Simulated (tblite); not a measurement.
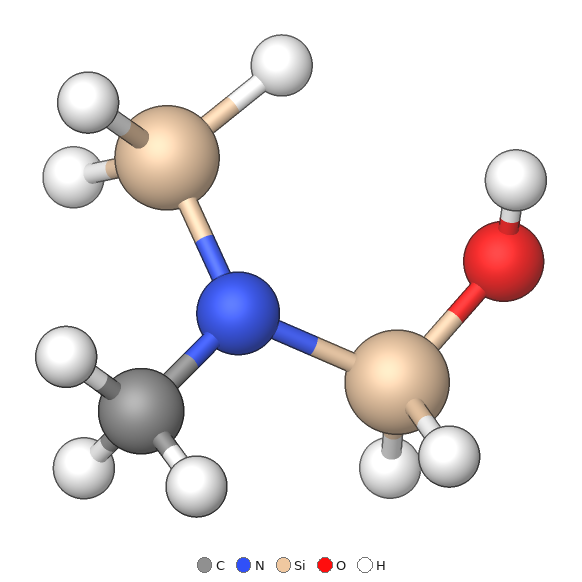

The computed structure is the end point of a GFN2-xTB optimisation. A GFN2-xTB frequency run at this geometry shows a minimum.

Give the structural formula.

SMILES: CN([SiH3])[SiH2]O

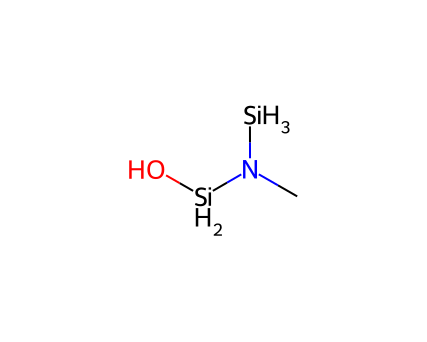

Run time: the GFN2-xTB harmonic vibrations run behind this (14 atoms in its input) needed 0.29 s of wall time on one thread of Arm Neoverse V2, with a peak memory of 0.18 GiB. The host was shared, so the time is rough.
